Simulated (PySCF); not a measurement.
Geometry relaxation, with input and output: CF3

CF3, multiplicity 2, SMILES F[C](F)F, computed with PBE0-D3(BJ)/def2-SVP geometry optimisation, gas phase (PySCF 2.14.0).

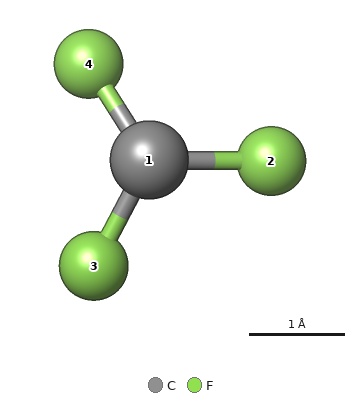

The input geometry (ball-and-stick view, seen on its broad side; atoms are numbered from 1 in the order of the input).

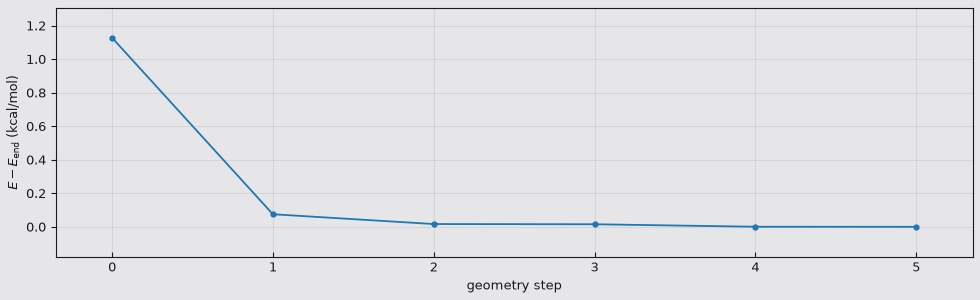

Progress of the relaxation, step by step (steps are counted from 0).

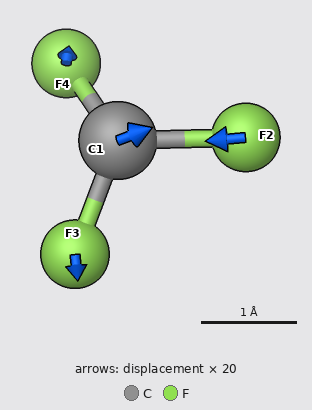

The starting structure with the displacements as blue arrows, magnified 20 times (ball-and-stick view, seen at a tilt). The two geometries are laid on each other by the best rigid fit. The energy falls by 1.13 kcal/mol in 5 geometry steps. The largest force component goes from 1.7 to 0.0064 eV/Å. F2 moves most after the best rigid fit: 0.022 Å. Largest moves by element: F 0.022 Å, C 0.021 Å. Distances before and after: C1–F2 1.351 → 1.310 Å, C1–F3 1.284 → 1.310 Å, C1–F4 1.293 → 1.311 Å. (Atoms are counted from 1 in the order of the input.)

These pictures come from the run below.

The input:
```
{"job": {"xc": "PBE0", "basis": "def2-SVP", "d3": "d3bj", "grid": 2, "kind": "geom", "shake": 0.01}, "charge": 0, "multiplicity": 2}
C      0.021173    -0.024620     0.287449
F     -0.543092     1.140300    -0.098974
F      1.240158    -0.110592    -0.105058
F     -0.690478    -1.035232    -0.093571
```

The first line tells a small driver script what to run in PySCF; the rest is the geometry in Å.

Launched with:
```bash
OMP_NUM_THREADS=1 python <driver script> task.json out
```

Log:
```
step   0  E = -336.98121622  max force = 0.033448
step   1  E = -336.98289383  max force = 0.006926
step   2  E = -336.98298688  max force = 0.002638
step   3  E = -336.98298901  max force = 0.003453
step   4  E = -336.98301254  max force = 0.000675
step   5  E = -336.98301342  max force = 0.000124
optimisation converged
```

Trajectory as extended XYZ (Å, eV, eV/Å), 6 frames, from step=0 to step=5:
```
4
Properties=species:S:1:pos:R:3:forces:R:3 step=0 energy=-9169.72596
C     0.0212   -0.0246    0.2874   -1.2522   1.7200   0.3136
F    -0.5431    1.1403   -0.0990    0.5795  -1.1418   0.3205
F     1.2402   -0.1106   -0.1051    1.0749  -0.0347  -0.3978
F    -0.6905   -1.0352   -0.0936   -0.4022  -0.5435  -0.2363
4
Properties=species:S:1:pos:R:3:forces:R:3 step=1 energy=-9169.77161
C     0.0099    0.0265    0.2900    0.3561  -0.3079   0.1001
F    -1.2367    0.1073   -0.0780   -0.3258   0.1472  -0.1138
F     0.7417    0.9860   -0.2150   -0.0344   0.1704  -0.0543
F     0.5128   -1.1500   -0.0067    0.0041  -0.0097   0.0680
4
Properties=species:S:1:pos:R:3:forces:R:3 step=2 energy=-9169.77414
C     0.0138    0.0205    0.2862    0.0878  -0.0770   0.1356
F    -1.2397    0.1153   -0.0785   -0.0265  -0.0304  -0.0602
F     0.7364    0.9914   -0.2150    0.0072  -0.0215  -0.0486
F     0.5173   -1.1576   -0.0025   -0.0685   0.1289  -0.0268
4
Properties=species:S:1:pos:R:3:forces:R:3 step=3 energy=-9169.77420
C     0.0155    0.0201    0.2946   -0.0362  -0.0107  -0.1776
F    -1.2373    0.1153   -0.0815   -0.0017  -0.0347   0.0701
F     0.7339    0.9891   -0.2178    0.0517   0.0109   0.0522
F     0.5157   -1.1548   -0.0050   -0.0137   0.0344   0.0553
4
Properties=species:S:1:pos:R:3:forces:R:3 step=4 energy=-9169.77484
C     0.0148    0.0208    0.2908   -0.0067  -0.0155  -0.0347
F    -1.2390    0.1137   -0.0800    0.0073  -0.0055   0.0131
F     0.7365    0.9899   -0.2166    0.0064   0.0000   0.0070
F     0.5154   -1.1546   -0.0040   -0.0070   0.0210   0.0146
4
Properties=species:S:1:pos:R:3:forces:R:3 step=5 energy=-9169.77486
C     0.0146    0.0208    0.2900    0.0017  -0.0064   0.0002
F    -1.2392    0.1134   -0.0797   -0.0004  -0.0005  -0.0007
F     0.7369    0.9899   -0.2163    0.0004   0.0016  -0.0031
F     0.5154   -1.1543   -0.0038   -0.0017   0.0053   0.0036
```

Summary:

- outcome: converged
- total energy: −336.983013 hartree
- ⟨S²⟩: 0.752
- dipole moment: 0.23 D
- point group: C3v
- hardware: 1 CPU thread, shared host
- wall time: 8.3 s
- peak memory: 0.31 GiB

Hardware: one thread of Arm Neoverse V2. The machine was shared with other jobs.
